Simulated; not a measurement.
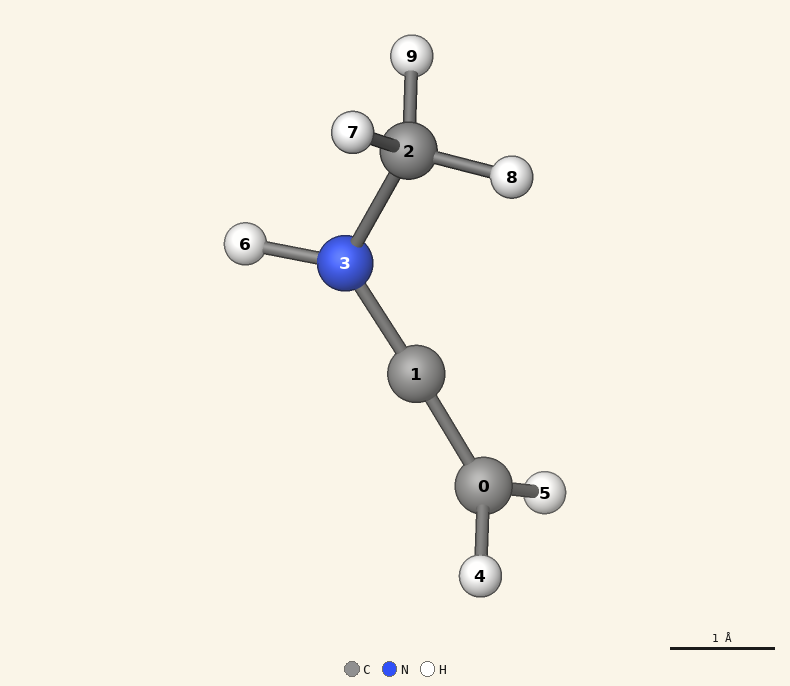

Starting geometry of the run. Atoms are numbered from 0, in the order of the input.

Input file:

```yaml
crystal:
  periodic: [false, false, false]
  atoms:
    - {symbol: C, position_ang: [-1.022035, 1.543787, -0.903330]}
    - {symbol: C, position_ang: [-0.572387, 0.400740, -0.496114]}
    - {symbol: C, position_ang: [0.971756, -0.866433, 0.846269]}
    - {symbol: N, position_ang: [-0.151082, -0.765100, -0.112581]}
    - {symbol: H, position_ang: [-0.614484, 2.020790, -1.790018]}
    - {symbol: H, position_ang: [-1.822419, 2.050765, -0.372099]}
    - {symbol: H, position_ang: [-0.523077, -1.666861, -0.410651]}
    - {symbol: H, position_ang: [1.791006, -1.396899, 0.432704]}
    - {symbol: H, position_ang: [1.312910, 0.100620, 1.114639]}
    - {symbol: H, position_ang: [0.682154, -1.367013, 1.734610]}
basis:
  gaussian: {orbitals: def2-SVP}
total_charge: 1
hamiltonian: {xc: pbe, dispersion: d4}
relax: {f_tol: 0.03, max_steps: 250}
```

It was started with:

```sh
dft run in.yaml --threads 2 --pin off --events-out ev --progress --plain --max-ram 4352MiB
```

Output (its end):

```
mean field -4680.74789470 eV, -172.0143124054 hartree, gradient 2.6e-5 eV, S^2 0.000000; 1 other end points of the search recorded, 0 dependent functions left out
the calculation of the forces begins
reference -4680.74792502 eV, -172.0143135195 hartree; 15, 15 occupied and 71, 71 virtual orbitals, 994 factors
Total energy: -4680.86561449 eV, -172.0186385277 hartree
Atom 0 at    -1.045975     1.531622    -0.923163 Å, force     0.002348     0.010928    -0.000652 eV/Å
Atom 1 at    -0.574011     0.398009    -0.497878 Å, force    -0.006923    -0.015312    -0.007368 eV/Å
Atom 2 at     1.008654    -0.873509     0.877378 Å, force    -0.008598     0.015206    -0.000377 eV/Å
Atom 3 at    -0.109144    -0.702434    -0.079316 Å, force    -0.008356    -0.022068    -0.001741 eV/Å
Atom 4 at    -0.634056     2.007327    -1.833277 Å, force    -0.000981    -0.001448    -0.000167 eV/Å
Atom 5 at    -1.870824     2.035428    -0.384705 Å, force     0.000881     0.002327     0.002494 eV/Å
Atom 6 at    -0.548335    -1.574194    -0.433921 Å, force     0.018792     0.026258     0.010339 eV/Å
Atom 7 at     1.806027    -1.461003     0.382865 Å, force     0.004463    -0.006895    -0.002845 eV/Å
Atom 8 at     1.387503     0.119411     1.175619 Å, force    -0.001669    -0.001924    -0.002681 eV/Å
Atom 9 at     0.632502    -1.426260     1.759826 Å, force     0.000044    -0.007071     0.002998 eV/Å
Dipole moment:    -0.100289    -0.097910    -0.082764 e Å
```

The run behind this (10 atoms in its input) took 9 s (wall time) on 2 threads of Arm Neoverse V2. The host was shared, and the program was a development build.
